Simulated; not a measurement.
Geometry relaxation, with input and output: YHg₂ (part 1 of 3)

- system: YHg₂ (slab, 12 atoms in the cell)
- method: DFT PBE, scalar-relativistic, plane waves, PAW, no spin polarisation

It belongs to a series of runs on one base structure; here: (1 0 1) slab, atoms relaxed. Figures and captions count atoms from 1; the log counts them from 0 in places.

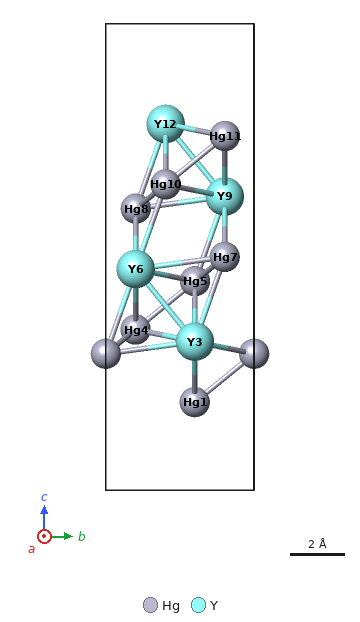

*The starting structure (ball-and-stick view of the cell of the calculation, with the vacuum cut short, along the a axis; atoms are numbered from 1 in the order of the input).*

## Summary

```csv
quantity,value
outcome,converged
electrons treated,204
free energy,−125904.2472 eV
"work function, top face",3.04 eV
"work function, bottom face",3.77 eV
Fermi energy,4.226 eV
gap on the k-point mesh,none (metallic)
final volume,688.23 Å³
work function (upper face),3.04 eV
largest force (length of the vector) at the end,0.009 eV/Å
hardware,"4 threads of Arm Neoverse V2, 24 GiB of memory available, shared host"
wall time,13 min (CPU time 52 min)
peak memory,3.1 GiB
```

Warnings of the run: the k-point mesh lowers the symmetry that the run can use. Spin–orbit coupling is left out, which matters for Hg.

## The input
```yaml
crystal:
  lattice:
    - [4.9309384896, 0.0, 0.0]
    - [-2.4654692448, 5.5081664855, 0.0]
    - [0.0, 0.0, 25.3394935065]
  atoms:
    - { symbol: Hg, position: [0.3000870058, 0.6001740116, 0.2959806595] }
    - { symbol: Hg, position: [0.5004350291, 0.0008700582, 0.3669439084] }
    - { symbol: "Y", position: [0.8005220349, 0.6010440698, 0.3846847206] }
    - { symbol: Hg, position: [0.1006090407, 0.2012180814, 0.4024255328] }
    - { symbol: Hg, position: [0.300957064, 0.601914128, 0.4733887817] }
    - { symbol: "Y", position: [0.6010440698, 0.2020881396, 0.4911295939] }
    - { symbol: Hg, position: [0.9011310756, 0.8022621513, 0.5088704061] }
    - { symbol: Hg, position: [0.1014790989, 0.2029581978, 0.579833655] }
    - { symbol: "Y", position: [0.4015661047, 0.8031322094, 0.5975744672] }
    - { symbol: Hg, position: [0.7016531105, 0.4033062211, 0.6153152794] }
    - { symbol: Hg, position: [0.9020011338, 0.8040022676, 0.6862785283] }
    - { symbol: "Y", position: [0.2020881396, 0.4041762792, 0.7040193405] }
basis:
  ecutwfc: 420
kpoints:
  mp_grid: { grid: [8, 7, 1] }
hamiltonian:
  xc: pbe
scf:
  occupations: { method: gaussian, width: 0.1 }
output:
  forces: true
  eigenvalues: true
relax:
  adjacent_minimum: "off"
  f_tol: 0.02
  max_steps: 60
efield:
  axis: 3
  dipole_correction: true
  ramp_width: 0.04
```

Run as:
```bash
dft run input.yaml --threads 4 --pin off --max-ram 10240MiB --backend cpu --events-out ev --progress --plain --runs-dir out
```

## Log
```
Warning: crystal.symmetry: narrowed to the stabiliser of the k-point mesh — unitary ops 2 → 1; excluded 1 operation that carries a point of the 8×7×1 mesh (shift [0, 0, 0]) off the mesh (the run samples exactly the mesh kpoints.mp_grid names, as under crystal.symmetry.detect: false, and its converged state has the mesh's symmetry, not the crystal's; ε∞, the Born charges and the force constants of a linear response (`dielectric:` by the response, `phonons.method: dfpt`) are averaged over those of the crystal's operations that the state keeps within a tolerance, where `mesh_tensors`, `unaveraged_element` or `gamma_mean_max_change_ev_ang2` stands beside them; a row that `dielectric.field_direction` solves alone is averaged likewise, with nothing beside; a Γ-centred mesh of equal divisions is mapped onto itself by every operation and keeps the whole group, as does a half-shifted one under kpoints.further_shifts: images)
Engine: dft, aarch64-unknown-linux-gnu
Pseudopotentials: kind: paw
Pseudopotential: Hg, paw, valence charge 20, recommended cutoff 420 eV (normal), Hg.paw
Pseudopotential: Y, paw, valence charge 11, recommended cutoff 420 eV (normal), Y.paw
Functional definition: PBE
  parameter kappa = 0.804
  parameter beta = 0.06672455060314922
  exchange = pbe_x(kappa = kappa, mu = beta*pi^2/3)
  correlation = pbe_c(beta = beta)
Crystal: 12 atoms, lattice volume = 688.232 Å³
Basis set: ecut = 420 eV, 13479 PW (Γ), exchange–correlation on 72×90×360 points (8 copies of the dense FFT grid, shifted against one another)
Bands: 123, of which v1, the nominal top of the filled ones, is band 102 counted from 1 (101 counted from 0)
Symmetry: 1 space group operations
k-points: 29 of 56 (time reversal used)
Non-local potential: Hg, projectors of the file, l = 0: 3, l = 1: 2, l = 2: 2, l = 3: 1
Non-local potential: Y, projectors of the file, l = 0: 3, l = 1: 2, l = 2: 2, l = 3: 1
PAW form: soft (Blöchl's): semilocal exchange-correlation on the pseudo side does not see the compensation charge
PAW one-centre angular grid: Hg, 590 points (default); XC on 64 Gauss nodes
PAW one-centre angular grid: Y, 590 points (default); XC on 64 Gauss nodes
Initial density: superposition of atomic densities (neutral atoms: chi_scale 0, normalization atom), corrected by the library's trained network
Initial wavefunctions: pseudopotential atomic-orbital guess
Functional: x = pbe(κ = 0.804, μ = 0.2195149727645171), c = pbe(β = 0.06672455060314922)
SCF iter   1: F=—  HF=-125903.912731 eV  |F-HF|=—  |Δ(HF+E_count)|=         —  Δρ=2.82e-3  dr2=1.13e0  ethr=1.77e-3  p=0.136 e·Å  D=3.57e-2 V/Å  ΔV_dip=-0.90 eV  dr2_dipole=4.18e-1  V_vac-E_F(+/−)=3.11/4.02 eV  ⟨swp⟩=8.2  Hψ=14425  notcnv=0
efield: sawtooth ramp at fractional position 0.9800 (placed from the atoms, in the widest stretch of the axis that holds none; the zero of the levels goes with the place), width 0.0400; the density the first Hamiltonian is built on has a dipole p = 0.136 e·Å; the dipole correction subtracts the counter field D = 3.57e-2 V/Å, which shifts the + side's vacuum level by -0.90 eV against the − side's; the planar-averaged density in the ramp window peaks in size at 3.1e-5 e/Å³
preconditioner: auto → LDOS  [metal: Δε(μ)=0.012 eV  Ē_g=8.008 eV  σ=0.100 eV  W_gap=0.07  n_scr=126 (ndim 8)  ℏωp=14.7 eV  f_vac=0.506  D(μ)=10.09/eV (n_scr^D=58)  β→1.0]
SCF iter   2: F=—  HF=-125903.874157 eV  |F-HF|=—  |Δ(HF+E_count)|=   3.86e-2  Δρ=1.36e-3  dr2=3.79e-2  ethr=5.55e-4  p=0.130 e·Å  D=3.43e-2 V/Å  ΔV_dip=-0.87 eV  dr2_dipole=8.72e-3  V_vac-E_F(+/−)=2.97/3.84 eV  ⟨swp⟩=1.0  Hψ=4118  notcnv=0  defer=60
SCF iter   3: F=—  HF=-125903.873441 eV  |F-HF|=—  |Δ(HF+E_count)|=   7.16e-4  Δρ=6.46e-4  dr2=1.15e-2  ethr=1.86e-5  p=0.131 e·Å  D=3.45e-2 V/Å  ΔV_dip=-0.87 eV  dr2_dipole=8.28e-4  V_vac-E_F(+/−)=2.96/3.83 eV  ⟨swp⟩=2.0  Hψ=5050  notcnv=0  defer=60
SCF iter   4: F=—  HF=-125903.872570 eV  |F-HF|=—  |Δ(HF+E_count)|=   8.72e-4  Δρ=2.54e-4  dr2=1.04e-3  ethr=5.62e-6  p=0.133 e·Å  D=3.49e-2 V/Å  ΔV_dip=-0.88 eV  dr2_dipole=2.33e-4  V_vac-E_F(+/−)=2.94/3.83 eV  ⟨swp⟩=2.1  Hψ=4739  notcnv=0  defer=60
SCF iter   5: F=—  HF=-125903.872499 eV  |F-HF|=—  |Δ(HF+E_count)|=   7.01e-5  Δρ=1.10e-4  dr2=1.30e-4  ethr=5.08e-7  p=0.132 e·Å  D=3.48e-2 V/Å  ΔV_dip=-0.88 eV  dr2_dipole=2.16e-6  V_vac-E_F(+/−)=2.94/3.82 eV  ⟨swp⟩=2.0  Hψ=5421  notcnv=0  defer=56
SCF iter   6: F=—  HF=-125903.872483 eV  |F-HF|=—  |Δ(HF+E_count)|=   1.69e-5  Δρ=3.98e-5  dr2=1.70e-5  ethr=6.39e-8  p=0.132 e·Å  D=3.48e-2 V/Å  ΔV_dip=-0.88 eV  dr2_dipole=2.95e-8  V_vac-E_F(+/−)=2.94/3.82 eV  ⟨swp⟩=2.0  Hψ=5456  notcnv=0  defer=51
iter 7 did not close the SCF: its close was put off until two iterations running show no level that it waits for move by more than its bar (scf_convergence_deferred on its scf_iter line)
SCF iter   7: F=-125903.872483 eV  HF=-125903.872484 eV  |F-HF|=1.02e-6  |Δ(HF+E_count)|=   1.55e-6  Δρ=1.34e-5  dr2=2.42e-6  ethr=4.90e-9  p=0.132 e·Å  D=3.48e-2 V/Å  ΔV_dip=-0.88 eV  dr2_dipole=2.17e-9  V_vac-E_F(+/−)=2.94/3.82 eV  ⟨swp⟩=12.9  Hψ=15489  notcnv=0
SCF iter   8: F=-125903.872484 eV  HF=-125903.872484 eV  |F-HF|=1.39e-8  |Δ(HF+E_count)|=   1.51e-7  Δρ=4.97e-6  dr2=3.07e-7  ethr=1.19e-9  p=0.132 e·Å  D=3.48e-2 V/Å  ΔV_dip=-0.88 eV  dr2_dipole=8.26e-9  V_vac-E_F(+/−)=2.94/3.82 eV  ⟨swp⟩=3.9  Hψ=11949  notcnv=0
SCF 1 converged in 8 iterations: F = -125903.872484 eV  dr2 = 3.07e-7
  greatest PAW one-centre occupation: 1.000 electrons in one spin orbital (limit 2), on the Hg atom at site 6 (counted from 0), in its partial waves of l = 0
relax step   1: F+E_penalty+E_count = -125903.87248422 eV  Δ(F+E_penalty+E_count) = +0.000e0 eV  max|allowed force component| = 8.341e-1 eV/Å  Δτ_max = 0.0000 Å  (8 SCF iters, dr2 threshold 1.00e-5 eV, accepted)
Initial density: handed on by an earlier stage of this run
Initial wavefunctions: those handed on with the density
iter 1 solved again at ethr=1.19e-4 eV; its pass at ethr=3.10e-3 eV (dr2=2.43e-1 eV) is discarded
SCF iter   1: F=—  HF=-125904.140098 eV  |F-HF|=—  |Δ(HF+E_count)|=         —  Δρ=3.31e-3  dr2=2.48e-1  ethr=1.19e-4  p=0.132 e·Å  D=3.48e-2 V/Å  ΔV_dip=-0.88 eV  dr2_dipole=6.91e-2  V_vac-E_F(+/−)=2.96/3.84 eV  ⟨swp⟩=2.0  Hψ=11580  notcnv=0  defer=184
efield: sawtooth ramp at fractional position 0.9800 (handed on by an earlier solve), width 0.0400; the density the first Hamiltonian is built on has a dipole p = 0.132 e·Å; the dipole correction subtracts the counter field D = 3.48e-2 V/Å, which shifts the + side's vacuum level by -0.88 eV against the − side's; the planar-averaged density in the ramp window peaks in size at 1.0e-5 e/Å³
preconditioner: auto → LDOS  [metal: Δε(μ)=0.007 eV  Ē_g=8.005 eV  σ=0.100 eV  W_gap=0.04  n_scr=126 (ndim 8)  ℏωp=14.7 eV  f_vac=0.512  D(μ)=10.75/eV (n_scr^D=58)  β→1.0]
SCF iter   2: F=—  HF=-125904.131716 eV  |F-HF|=—  |Δ(HF+E_count)|=   8.38e-3  Δρ=1.78e-3  dr2=4.32e-2  ethr=1.19e-4  p=0.126 e·Å  D=3.30e-2 V/Å  ΔV_dip=-0.84 eV  dr2_dipole=2.83e-4  V_vac-E_F(+/−)=2.97/3.81 eV  ⟨swp⟩=2.0  Hψ=5477  notcnv=0  defer=184
SCF iter   3: F=—  HF=-125904.124545 eV  |F-HF|=—  |Δ(HF+E_count)|=   7.17e-3  Δρ=6.79e-4  dr2=5.85e-3  ethr=2.12e-5  p=0.120 e·Å  D=3.16e-2 V/Å  ΔV_dip=-0.80 eV  dr2_dipole=3.10e-4  V_vac-E_F(+/−)=3.00/3.80 eV  ⟨swp⟩=2.0  Hψ=5862  notcnv=0  defer=264
SCF iter   4: F=—  HF=-125904.123540 eV  |F-HF|=—  |Δ(HF+E_count)|=   1.00e-3  Δρ=1.60e-4  dr2=4.25e-4  ethr=2.87e-6  p=0.118 e·Å  D=3.10e-2 V/Å  ΔV_dip=-0.79 eV  dr2_dipole=4.10e-5  V_vac-E_F(+/−)=3.01/3.80 eV  ⟨swp⟩=2.0  Hψ=5285  notcnv=0  defer=264
SCF iter   5: F=—  HF=-125904.123596 eV  |F-HF|=—  |Δ(HF+E_count)|=   5.58e-5  Δρ=1.12e-4  dr2=1.07e-4  ethr=2.08e-7  p=0.115 e·Å  D=3.04e-2 V/Å  ΔV_dip=-0.77 eV  dr2_dipole=4.18e-6  V_vac-E_F(+/−)=3.03/3.80 eV  ⟨swp⟩=2.0  Hψ=5380  notcnv=0  defer=264
SCF iter   6: F=-125904.123585 eV  HF=-125904.123586 eV  |F-HF|=1.31e-6  |Δ(HF+E_count)|=   9.70e-6  Δρ=2.49e-5  dr2=8.06e-6  ethr=2.13e-8  p=0.114 e·Å  D=3.01e-2 V/Å  ΔV_dip=-0.76 eV  dr2_dipole=1.45e-7  V_vac-E_F(+/−)=3.04/3.80 eV  ⟨swp⟩=11.2  Hψ=18035  notcnv=0
SCF 2 converged in 6 iterations: F = -125904.123585 eV  dr2 = 8.06e-6
[... from here on the iterations of each SCF are left out, up to the last one ...]
relax step   2: F+E_penalty+E_count = -125904.12358518 eV  Δ(F+E_penalty+E_count) = -2.511e-1 eV  max|allowed force component| = 2.991e-1 eV/Å  Δτ_max = 0.1949 Å  (6 SCF iters, dr2 threshold 4.35e-5 eV, accepted)
efield: sawtooth ramp at fractional position 0.9800 (handed on by an earlier solve), width 0.0400; the density the first Hamiltonian is built on has a dipole p = 0.114 e·Å; the dipole correction subtracts the counter field D = 3.01e-2 V/Å, which shifts the + side's vacuum level by -0.76 eV against the − side's; the planar-averaged density in the ramp window peaks in size at 4.5e-6 e/Å³
preconditioner: auto → LDOS  [metal: Δε(μ)=0.013 eV  Ē_g=8.066 eV  σ=0.100 eV  W_gap=0.07  n_scr=126 (ndim 8)  ℏωp=14.7 eV  f_vac=0.517  D(μ)=10.16/eV (n_scr^D=58)  β→1.0]
SCF 3 converged in 9 iterations: F = -125904.205663 eV  dr2 = 3.90e-8
relax step   3: F+E_penalty+E_count = -125904.20566285 eV  Δ(F+E_penalty+E_count) = -8.208e-2 eV  max|allowed force component| = 2.677e-1 eV/Å  Δτ_max = 0.1987 Å  (9 SCF iters, dr2 threshold 5.59e-6 eV, accepted)
efield: sawtooth ramp at fractional position 0.9800 (handed on by an earlier solve), width 0.0400; the density the first Hamiltonian is built on has a dipole p = 0.103 e·Å; the dipole correction subtracts the counter field D = 2.70e-2 V/Å, which shifts the + side's vacuum level by -0.68 eV against the − side's; the planar-averaged density in the ramp window peaks in size at 1.4e-6 e/Å³
preconditioner: auto → LDOS  [metal: Δε(μ)=0.009 eV  Ē_g=8.031 eV  σ=0.100 eV  W_gap=0.05  n_scr=126 (ndim 8)  ℏωp=14.7 eV  f_vac=0.513  D(μ)=10.38/eV (n_scr^D=58)  β→1.0]
SCF 4 converged in 9 iterations: F = -125904.204440 eV  dr2 = 7.31e-8
relax step   4: F+E_penalty+E_count = -125904.20444001 eV  Δ(F+E_penalty+E_count) = +1.223e-3 eV  max|allowed force component| = 2.114e-1 eV/Å  Δτ_max = 0.2000 Å  (9 SCF iters, dr2 threshold 9.22e-6 eV, rejected (line search))
efield: sawtooth ramp at fractional position 0.9800 (handed on by an earlier solve), width 0.0400; the density the first Hamiltonian is built on has a dipole p = 0.123 e·Å; the dipole correction subtracts the counter field D = 3.23e-2 V/Å, which shifts the + side's vacuum level by -0.82 eV against the − side's; the planar-averaged density in the ramp window peaks in size at 1.6e-6 e/Å³
preconditioner: auto → LDOS  [metal: Δε(μ)=0.001 eV  Ē_g=8.057 eV  σ=0.100 eV  W_gap=0.00  n_scr=126 (ndim 8)  ℏωp=14.7 eV  f_vac=0.516  D(μ)=9.95/eV (n_scr^D=58)  β→1.0]
SCF 5 converged in 11 iterations: F = -125904.240066 eV  dr2 = 8.71e-10
relax step   5: F+E_penalty+E_count = -125904.24006554 eV  Δ(F+E_penalty+E_count) = -3.440e-2 eV  max|allowed force component| = 9.351e-2 eV/Å  Δτ_max = 0.0970 Å  (11 SCF iters, accepted)
efield: sawtooth ramp at fractional position 0.9800 (handed on by an earlier solve), width 0.0400; the density the first Hamiltonian is built on has a dipole p = 0.111 e·Å; the dipole correction subtracts the counter field D = 2.91e-2 V/Å, which shifts the + side's vacuum level by -0.74 eV against the − side's; the planar-averaged density in the ramp window peaks in size at 3.6e-6 e/Å³
preconditioner: auto → LDOS  [metal: Δε(μ)=0.010 eV  Ē_g=8.064 eV  σ=0.100 eV  W_gap=0.05  n_scr=126 (ndim 8)  ℏωp=14.7 eV  f_vac=0.516  D(μ)=9.76/eV (n_scr^D=58)  β→1.0]
SCF 6 converged in 6 iterations: F = -125904.245482 eV  dr2 = 4.45e-7
```
